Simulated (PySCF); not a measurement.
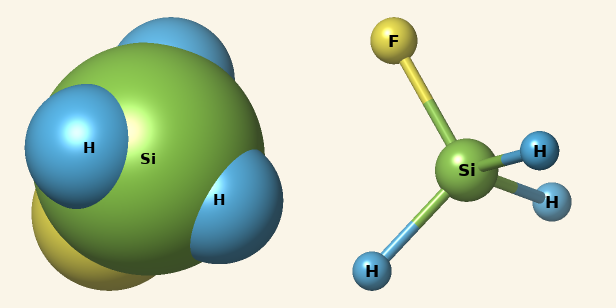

Both panels show the same species.

The geometry was computed by an optimisation with PBE0-D3(BJ)/def2-SVP. No frequency run is at hand to confirm it as a minimum.

What is the molecular formula?

Answer. FH₃Si, 5 atoms: 1 fluorine, 3 hydrogen and 1 silicon.

Give the symmetry (Schoenflies symbol).

Answer. C3v.

How many sets of symmetry-equivalent atoms are there?

Answer. 3: 1 F, 1 Si, 3 H.

Count the bonded pairs by element.

Answer. 3 Si–H, 1 F–Si.

Write the SMILES.

Answer. F[SiH3]

Timing: the PBE0-D3(BJ)/def2-SVP geometry optimisation behind this (5 atoms in its input) needed 4.6 s of wall time on one thread (processor not recorded).
